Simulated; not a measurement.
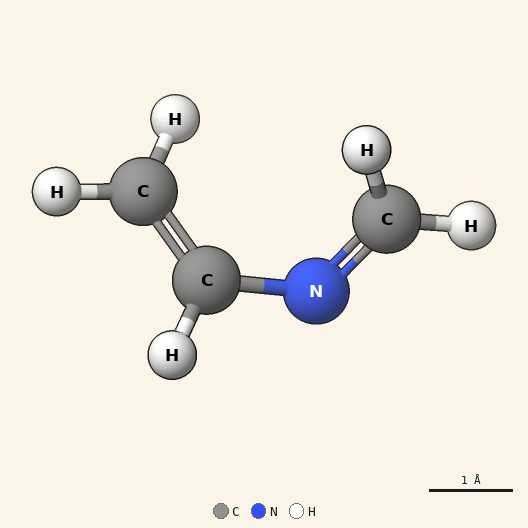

Rendered structure (ball-and-stick style). Double and triple bonds are drawn as two and three sticks.

Computed geometry: PBE0-D4/def2-TZVP optimisation. No frequency run is at hand to confirm it as a minimum.

Q: Count the atoms of each element.

A: C₃H₅N, 9 atoms: 3 carbon, 5 hydrogen and 1 nitrogen.

Q: Count the bonded pairs by element.

A: 5 C–H, 2 C–N, 1 C–C.

Q: Name some functional groups or characteristic bonds that it holds.

A: Among them: alkene, imine.

Run time: the PBE0-D4/def2-TZVP relaxation behind this (9 atoms in its input) needed 30 s of wall time on 2 threads of Arm Neoverse V1. The host was shared, so the time is rough. The program was a development build.
